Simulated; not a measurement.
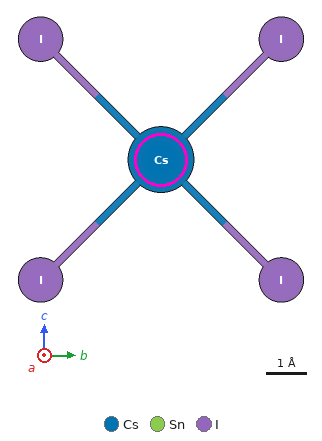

Perfect CsSnI₃. The picture is a ball-and-stick view of the atoms within 6.0 Å of one point, in a slice 3.4 Å thick across the line of sight, seen along the a axis.

These are results of DFT, PBEsol, PAW, plane waves, not measurements. Settings: plane-wave cutoff 420 eV; k-point mesh 1 × 1 × 1; mesh shifted by (0.25, 0.25, 0.25); collinear spin. Fermi-Dirac smearing of 0.01 eV. The axes drawn are those of the host's conventional cell.

A caesium atom is replaced by calcium at the ringed place, in charge state 0. The supercell has 40 sites, and the atoms are relaxed at the host's cell.

> How do the neighbours respond?

The Ca atom ends with 5 I at 3.02 to 3.14 Å. Of the host's atoms, an iodine atom moves furthest from its site, by 0.95 Å. The Ca atom itself moves about 2.24 Å from where it was put, the exact value depending on how a shift of the host is counted. The cell's net moment is 1.00 μB.

The relaxed defect, seen from the same direction:

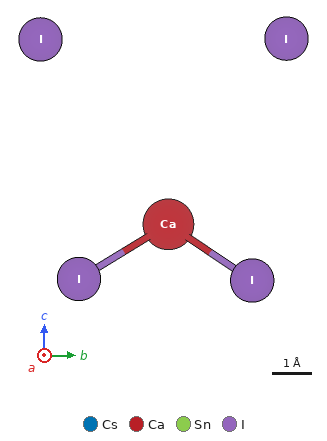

Cost: the PBEsol relaxation behind this (40 atoms in its input) took 23 s on one NVIDIA GB200 GPU, with 8 threads of Arm Neoverse V2. The command was `dft run in.yaml --threads 8 --pin off --max-ram 118750MiB --runs-dir r --events-out ev --progress --plain --backend cuda --devices 0, --max-vram 170GiB`. The machine was shared, and the program was a development build.
